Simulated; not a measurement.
# CH4ClNSi: rigid scan of one bond length

How does the energy of CH4ClNSi change as one bond is stretched? Aim: a rigid scan of one bond length, for CH4ClNSi, run from a script. SMILES: Cl[SiH]1CN1.

All numbers are computed with the Python package of the program. Level of theory: Hartree-Fock/def2-SVP.

## Step 1: The system

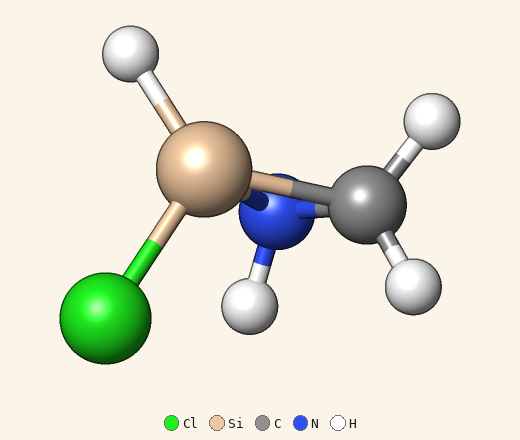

The starting structure, viewed from a chosen angle; chlorine green, silicon light orange, carbon grey, nitrogen blue, hydrogen white.

No structure file is read: the coordinates are typed or built in the script.

## Step 2: The code

scan.py

```python
"""Stretching a bond of CH4ClNSi, the rest held rigid."""

import dft as az
import matplotlib.pyplot as plt
import numpy as np

geometry_ang = [
    ("Cl", (-2.2267, 0.6614, -0.4066)),
    ("Si", (-0.2534, 0.7275, -0.5654)),
    ("C", (0.6242, -0.116, 0.7752)),
    ("N", (0.325, -0.8721, -0.3665)),
    ("H", (0.3123, 1.1076, -1.896)),
    ("H", (1.7084, 0.1308, 0.8753)),
    ("H", (0.1486, -0.2746, 1.7183)),
    ("H", (-0.5461, -1.4218, -0.19)),
]
geometry = az.Crystal.molecule()
for symbol, xyz in geometry_ang:
    geometry = geometry.atom(symbol, xyz)

symbols = [site.symbol for site in geometry.cartesian_sites]
start = np.array([site.position_ang for site in geometry.cartesian_sites])
axis = (start[4] - start[1]) / np.linalg.norm(start[4] - start[1])
moving = [4]
lengths, energies = [1.316, 1.375, 1.435, 1.495, 1.555, 1.615, 1.674, 1.764], []
for length in lengths:
    xyz = start.copy()
    xyz[moving] += (length - np.linalg.norm(start[4] - start[1])) * axis
    point = az.Crystal.molecule()
    for symbol, place in zip(symbols, xyz):
        point = point.atom(symbol, place.tolist())
    setup = point.calculation().basis(gaussian="def2-SVP").functional("hf")
    summary = setup.run(threads=1).report
    energies.append(summary["free_energy_ev"])
    print(f"r = {length:6.3f} A  E = {energies[-1]:.5f} eV  <S^2> = {abs(summary['mean_field']['state']['spin_squared']):.3f}")

# quartic fit about the minimum
fit = np.polynomial.Polynomial.fit(lengths, np.array(energies) - min(energies), 4).convert()
roots = [r.real for r in fit.deriv().roots() if abs(r.imag) < 1e-9 and fit.deriv(2)(r.real) > 0]
r_e = min(roots, key=lambda r: abs(r - lengths[int(np.argmin(energies))]))
print(f"minimum of the fit at {r_e:.4f} A, force constant {fit.deriv(2)(r_e):.2f} eV/A^2")
plt.figure(figsize=(4.5, 3))
plt.plot(lengths, np.array(energies) - min(energies), "o-")
plt.xlabel("bond length (A)")
plt.ylabel("E - E(min) (eV)")
plt.tight_layout()
plt.savefig("scan.png", dpi=100)
```

## Step 3: What the engine is handed

The engine receives this input (first run):

```yaml
crystal:
  periodic: [false, false, false]
  atoms:
    - { symbol: Cl, position_ang: [-2.2267, 0.6614, -0.4066] }
    - { symbol: Si, position_ang: [-0.2534, 0.7275, -0.5654] }
    - { symbol: C, position_ang: [0.6242, -0.116, 0.7752] }
    - { symbol: "N", position_ang: [0.325, -0.8721, -0.3665] }
    - { symbol: H, position_ang: [0.24457138393498215, 1.0620924041606623, -1.7366934832311953] }
    - { symbol: H, position_ang: [1.7084, 0.1308, 0.8753] }
    - { symbol: H, position_ang: [0.1486, -0.2746, 1.7183] }
    - { symbol: H, position_ang: [-0.5461, -1.4218, -0.19] }
basis:
  gaussian:
    orbitals: def2-SVP
hamiltonian:
  xc: hf
```

## Step 4: Launch

Run with:

```console
$ python scan.py
```

The program printed:

```text
r =  1.316 A  E = -22931.81080 eV  <S^2> = 0.000
r =  1.375 A  E = -22932.00183 eV  <S^2> = 0.000
r =  1.435 A  E = -22932.08747 eV  <S^2> = 0.000
r =  1.495 A  E = -22932.08774 eV  <S^2> = 0.000
r =  1.555 A  E = -22932.02220 eV  <S^2> = 0.000
r =  1.615 A  E = -22931.90645 eV  <S^2> = 0.000
r =  1.674 A  E = -22931.75566 eV  <S^2> = 0.000
r =  1.764 A  E = -22931.47557 eV  <S^2> = 0.000
minimum of the fit at 1.4646 A, force constant 20.93 eV/A^2
```

Run time: 6.5 s. Hardware: 1 thread of Arm Neoverse V2, shared host; peak memory 0.25 GiB.

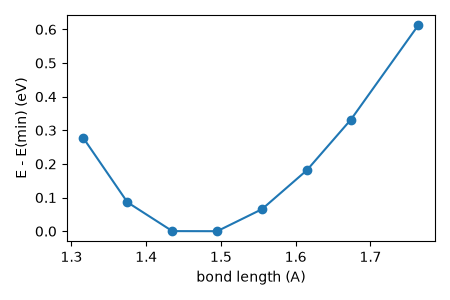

The script's own figure, scan.png.

## Step 5: Inputs of later runs

The engine's inputs for some of the other runs:

Run 3, against run 1:

```diff
@@ -8 +8 @@
-    - { symbol: H, position_ang: [0.24457138393498215, 1.0620924041606623, -1.7366934832311953] }
+    - { symbol: H, position_ang: [0.28960071120569864, 1.0923481002815734, -1.8426083194808247] }
```

Run 5, against run 1:

```diff
@@ -8 +8 @@
-    - { symbol: H, position_ang: [0.24457138393498215, 1.0620924041606623, -1.7366934832311953] }
+    - { symbol: H, position_ang: [0.3350084361845723, 1.1228580459497188, -1.9494131963712071] }
```

Run 8, against run 1:

```diff
@@ -8 +8 @@
-    - { symbol: H, position_ang: [0.24457138393498215, 1.0620924041606623, -1.7366934832311953] }
+    - { symbol: H, position_ang: [0.4140935571894442, 1.1759962013217389, -2.1354316902886237] }
```

## Step 6: Run by run

From the records of these 8 runs:

```
run  distance (Å)  energy from run 4 (eV)  SCF cycles  CPU time (s)
  1          1.32                  0.2769          11           0.7
  2          1.38                  0.0859          11          0.69
  3          1.44                  0.0003          11          0.65
  4          1.50                  0.0000          11          0.68
  5          1.55                  0.0655          11          0.69
  6          1.61                  0.1813          11          0.69
  7          1.67                  0.3321          11          0.69
  8          1.76                  0.6122          11          0.68
```

## Step 7: Outcome

| quantity | value |
| --- | --- |
| bond length at the fit's minimum | 1.4646 Å |
| runs compared | 8 |
| range of energy | 0.612 eV |
| lowest point, distance (Å) | 1.50 |

**Reading.** The lowest point, at 1.50, lies inside the range. The ends stand 0.277 and 0.612 eV above it. The distance scanned is the script's pair 1, 4. The rest of the molecule is held rigid at a force-field or estimated start geometry, and the basis set is modest; single-reference methods fail as a bond breaks. The orbitals are restricted, so S² is zero by construction.
